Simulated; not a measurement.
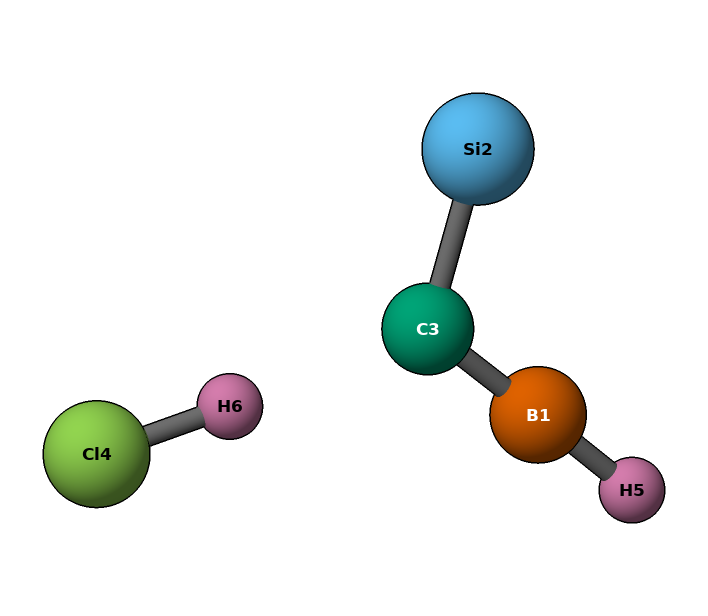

The questions are on Mulliken charges. The geometry was computed by an optimisation with PBE0-D4/def2-TZVP. No frequency run is at hand to confirm it as a minimum. Level of theory: RKS PBE0-D4/def2-TZVP.

List the Mulliken charges.

| atom | value (e) |
| --- | --- |
| B1 | −0.13 |
| Si2 | 0.21 |
| C3 | −0.16 |
| Cl4 | −0.32 |
| H5 | 0.09 |
| H6 | 0.30 |

Mulliken values depend strongly on the basis set and can even reverse the polarity of a bond.

Timing: the PBE0-D4/def2-TZVP run behind this (6 atoms in its input) took 1.9 min of wall time on 2 threads of Intel Xeon Platinum 8175M. The host was shared with other jobs. The program was a development build.
